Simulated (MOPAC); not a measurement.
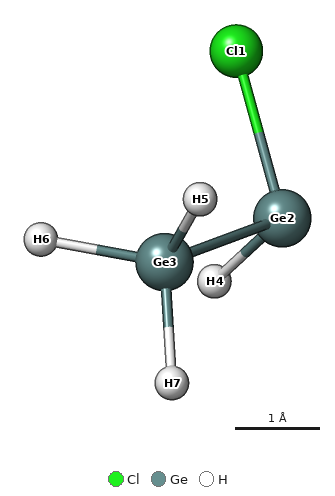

**Figure 1.** The structure as given in the input (ball-and-stick view, seen at an oblique angle; atoms are numbered from 1 in the order of the input). Sticks mark near contacts. Bond lengths as drawn: Cl–Ge 2.14 Å, Ge–Ge 2.52 Å and Ge–H 1.51 to 1.62 Å.

## Run report: Ge2H4Cl, excited-state calculation (part 1 of 2)

The run: excited-state calculation of Ge2H4Cl, multiplicity 2. Method and program: PM6-DH+, ROHF, dispersion DH+, COSMO solvent acetonitrile (MOPAC 23.2.5).

The geometry comes from this level: GFN2-xTB.

**Output**
```
MOPAC v23.2.5
PM6-DH+ CALCULATION RESULTS

 *  PM6-DH+    - CORRECT DISPERSION AND HYDROGEN BOND TERMS USING PM6-DH+
 *  DOUBLET    - SPIN STATE DEFINED AS A DOUBLET
 *  RHF        - RESTRICTED HARTREE-FOCK CALCULATION
 *  C.I.=(N,M) - 2 DOUBLY FILLED LEVELS USED IN A C.I. INVOLVING 5 M.O.'S
 *  ROOT       - IN A C.I. CALCULATION, ROOT "3" TO BE OPTIMIZED.
 *  EPS=35.7   - USE COSMO IMPLICIT SOLVATION MODEL
 *  1SCF       - DO 1 SCF AND THEN STOP
 *  THREADS=1  - MULTI-THREADING NOT USED
 *  AUX        - OUTPUT AUXILIARY INFORMATION
 *  MECI       - M.E.C.I. WORKING TO BE PRINTED
PM6-DH+ C.I.=(5,2) 1SCF EPS=35.7 MECI DOUBLET RHF ROOT=3 AUX(PRECISION=6) T=10M THREADS=1
 excited of ClGe2H4
 [Cl][GeH][GeH3]
   ATOM   CHEMICAL          X               Y               Z
  NUMBER   SYMBOL      (ANGSTROMS)     (ANGSTROMS)     (ANGSTROMS)

     1      Cl         -2.38542000  *  -1.43510000  *  -0.15333000  *
     2      Ge         -0.26081000  *  -1.55008000  *  -0.38703000  *
     3      Ge          0.48438000  *   0.84127000  *  -0.15611000  *
     4       H          0.10190000  *  -2.14771000  *   1.07787000  *
     5       H          0.08023000  *   1.70221000  *  -1.33187000  *
     6       H         -0.01099000  *   1.60501000  *   1.05498000  *
     7       H          1.99071000  *   0.98439000  *  -0.10451000  *

          CARTESIAN COORDINATES

    NO.       ATOM           X           Y           Z

     1        Cl         -2.3854     -1.4351     -0.1533
     2        Ge         -0.2608     -1.5501     -0.3870
     3        Ge          0.4844      0.8413     -0.1561
     4         H          0.1019     -2.1477      1.0779
     5         H          0.0802      1.7022     -1.3319
     6         H         -0.0110      1.6050      1.0550
     7         H          1.9907      0.9844     -0.1045

 "Third-Generation Hydrogen-Bonding Corrections for Semiempirical QM Methods and Force Fields"

           Empirical Formula: H4 Cl Ge2  =     7 atoms

      MOLECULAR POINT GROUP   :   C1

 DOUBLET STATE CALCULATION

      THERE ARE    9 DOUBLY FILLED LEVELS

      RHF CALCULATION, NO. OF DOUBLY OCCUPIED LEVELS = 9

                       NO. OF SINGLY OCCUPIED LEVELS =    1

          *********************************************
          *                                           *
          *                 WARNING                   *
          *                                           *
          *********************************************

          Dispersion parameters missing for Germanium

          *********************************************
          *                                           *
          *              END OF WARNING               *
          *                                           *
          *********************************************

 -------------------------------------------------------------------------------
 PM6-DH+ C.I.=(5,2) 1SCF EPS=35.7 MECI DOUBLET RHF ROOT=3 AUX(PRECISION=6) T=10M THREADS=1
 excited of ClGe2H4
 [Cl][GeH][GeH3]

     1SCF WAS SPECIFIED, SO BFGS WAS NOT USED
     SCF FIELD WAS ACHIEVED

                              PM6-DH+ CALCULATION

          FINAL HEAT OF FORMATION =         79.95054 KCAL/MOL =     334.51305 KJ/MOL
          VAN DER WAALS AREA      =        135.68 SQUARE ANGSTROMS

          DIELECTRIC ENERGY       =         -0.14755 EV
          COSMO AREA              =        135.68 SQUARE ANGSTROMS
          COSMO VOLUME            =        130.96 CUBIC ANGSTROMS

          IONIZATION POTENTIAL    =          8.439748 EV          STATE:   3 DOUBLET A
          HOMO (SOMO) LUMO (EV)   =      -10.018 ( -5.593) -0.797
          NO. OF FILLED LEVELS    =          9
          AND NO. OF OPEN LEVELS  =          1
          MOLECULAR WEIGHT        =        184.6646         POINT GROUP:  C1

          MOLECULAR DIMENSIONS (Angstroms)

            Atom       Atom       Distance
            H     7   Cl     1     5.00068
            H     5    H     4     4.16125
           Ge     2    H     6     2.69762

          SCF CALCULATIONS        =          2

          WALL-CLOCK TIME         =      0.016 SECONDS
          COMPUTATION TIME        =      0.015 SECONDS

   ATOM   CHEMICAL          X               Y               Z
  NUMBER   SYMBOL      (ANGSTROMS)     (ANGSTROMS)     (ANGSTROMS)

     1      Cl         -2.38542000  *  -1.43510000  *  -0.15333000  *
     2      Ge         -0.26081000  *  -1.55008000  *  -0.38703000  *
     3      Ge          0.48438000  *   0.84127000  *  -0.15611000  *
     4       H          0.10190000  *  -2.14771000  *   1.07787000  *
     5       H          0.08023000  *   1.70221000  *  -1.33187000  *
     6       H         -0.01099000  *   1.60501000  *   1.05498000  *
     7       H          1.99071000  *   0.98439000  *  -0.10451000  *

                             CARTESIAN COORDINATES

   1   Cl       -2.385420000    -1.435100000    -0.153330000
   2   Ge       -0.260810000    -1.550080000    -0.387030000
   3   Ge        0.484380000     0.841270000    -0.156110000
   4    H        0.101900000    -2.147710000     1.077870000
   5    H        0.080230000     1.702210000    -1.331870000
   6    H       -0.010990000     1.605010000     1.054980000
   7    H        1.990710000     0.984390000    -0.104510000

           Empirical Formula: H4 Cl Ge2  =     7 atoms

      MOLECULAR POINT GROUP   :   C1

                  EIGENVALUES
 -26.75558 -19.29518 -17.51246 -13.02149 -12.33055 -12.29353 -11.96658 -11.72767
 -10.01789  -5.59292  -0.79685  -0.59980   2.22957   2.25025   2.43923   3.62404
  90.18638  90.26617  90.30840  90.83937  90.83955

              NET ATOMIC CHARGES AND DIPOLE CONTRIBUTIONS

  ATOM NO.   TYPE          CHARGE      No. of ELECS.   s-Pop       p-Pop       d-Pop
    1         Cl          -0.475917        7.4759     1.99780     5.47505     0.00307
    2         Ge           0.330666        3.6693     1.32267     2.34667
    3         Ge          -0.498013        4.4980     1.23774     3.26027
    4          H           0.157701        0.8423     0.84230
    5          H           0.154100        0.8459     0.84590
    6          H           0.175197        0.8248     0.82480
    7          H           0.156266        0.8437     0.84373
 DIPOLE           X         Y         Z       TOTAL
 POINT-CHG.     5.502     0.529     0.749     5.577
 HYBRID         0.252    -0.240    -0.905     0.970
 SUM            5.753     0.289    -0.156     5.763

          ATOMIC ORBITAL ELECTRON POPULATIONS

     Atom    s        px        py        pz      x^2-y^2     xz        z^2       yz        xy
    1 Cl   1.99780   1.68456   1.93094   1.85954   0.00178   0.00030   0.00060   0.00001   0.00038
    2 Ge   1.32267   1.24795   0.61340   0.48531
    3 Ge   1.23774   1.12466   1.00105   1.13456
    4  H   0.84230
    5  H   0.84590
    6  H   0.82480
    7  H   0.84373

          MULTI-ELECTRON CONFIGURATION INTERACTION CALCULATION

          COMPONENT OF SPIN  =  0.5

           NO OF CONFIGURATIONS CONSIDERED = 100

 CONFIGURATIONS CONSIDERED IN C.I.
 M.O. NUMBER :         8   9  10  11  12
          ENERGY

              1        1   1   1   0   0
         -1.4555       1   1   0   0   0

              2        1   1   1   0   0
          0.8345       1   0   1   0   0

              3        1   1   1   0   0
          2.6696       1   0   0   1   0

              4        1   1   1   0   0
          2.7566       1   0   0   0   1

              5        1   1   1   0   0
          2.9067       0   1   1   0   0

              6        1   1   1   0   0
          4.5286       0   1   0   1   0

              7        1   1   1   0   0
          4.7344       0   1   0   0   1

              8        1   1   1   0   0
          6.9770       0   0   1   1   0

              9        1   1   1   0   0
          7.2483       0   0   1   0   1

             10        1   1   1   0   0
          8.3967       0   0   0   1   1

             11        1   1   0   1   0
          1.0154       1   1   0   0   0

             12        1   1   0   1   0
          2.7666       1   0   1   0   0

             13        1   1   0   1   0
          5.6629       1   0   0   1   0

             14        1   1   0   1   0
          5.1072       1   0   0   0   1

             15        1   1   0   1   0
          4.5221       0   1   1   0   0

             16        1   1   0   1   0
          7.2052       0   1   0   1   0

             17        1   1   0   1   0
          6.7683       0   1   0   0   1

             18        1   1   0   1   0
          9.1148       0   0   1   1   0

             19        1   1   0   1   0
          8.7433       0   0   1   0   1

             20        1   1   0   1   0
         10.9529       0   0   0   1   1

             21        1   1   0   0   1
          1.1280       1   1   0   0   0

             22        1   1   0   0   1
          2.8007       1   0   1   0   0

             23        1   1   0   0   1
          5.0543       1   0   0   1   0

             24        1   1   0   0   1
          5.5695       1   0   0   0   1

             25        1   1   0   0   1
          4.7873       0   1   1   0   0

             26        1   1   0   0   1
          6.8277       0   1   0   1   0

             27        1   1   0   0   1
          7.4617       0   1   0   0   1

             28        1   1   0   0   1
          8.6587       0   0   1   1   0

             29        1   1   0   0   1
          9.3582       0   0   1   0   1

             30        1   1   0   0   1
         10.9251       0   0   0   1   1

             31        1   0   1   1   0
          2.6431       1   1   0   0   0

             32        1   0   1   1   0
          5.3738       1   0   1   0   0

             33        1   0   1   1   0
          7.7312       1   0   0   1   0

             34        1   0   1   1   0
          7.0970       1   0   0   0   1

             35        1   0   1   1   0
          6.9900       0   1   1   0   0

             36        1   0   1   1   0
          9.1343       0   1   0   1   0

             37        1   0   1   1   0
          8.6188       0   1   0   0   1

             38        1   0   1   1   0
         12.0233       0   0   1   1   0

             39        1   0   1   1   0
         11.5733       0   0   1   0   1

             40        1   0   1   1   0
         13.2441       0   0   0   1   1

             41        1   0   1   0   1
          2.8212       1   1   0   0   0

             42        1   0   1   0   1
          5.4733       1   0   1   0   0

             43        1   0   1   0   1
          7.1881       1   0   0   1   0

             44        1   0   1   0   1
          7.6248       1   0   0   0   1

             45        1   0   1   0   1
          7.3206       0   1   1   0   0

             46        1   0   1   0   1
          8.8222       0   1   0   1   0

             47        1   0   1   0   1
          9.3777       0   1   0   0   1

             48        1   0   1   0   1
         11.6327       0   0   1   1   0

             49        1   0   1   0   1
         12.2536       0   0   1   0   1

             50        1   0   1   0   1
         13.2817       0   0   0   1   1

             51        1   0   0   1   1
          4.8186       1   1   0   0   0

             52        1   0   0   1   1
          6.9319       1   0   1   0   0

             53        1   0   0   1   1
          9.7078       1   0   0   1   0

             54        1   0   0   1   1
          9.5018       1   0   0   0   1

             55        1   0   0   1   1
          8.4625       0   1   1   0   0

             56        1   0   0   1   1
         11.0253       0   1   0   1   0

             57        1   0   0   1   1
         10.9381       0   1   0   0   1

             58        1   0   0   1   1
         13.2970       0   0   1   1   0

             59        1   0   0   1   1
         13.2752       0   0   1   0   1

             60        1   0   0   1   1
         15.3644       0   0   0   1   1

             61        0   1   1   1   0
          4.4151       1   1   0   0   0

             62        0   1   1   1   0
          7.0065       1   0   1   0   0

             63        0   1   1   1   0
          9.0473       1   0   0   1   0

             64        0   1   1   1   0
          8.6442       1   0   0   0   1
```
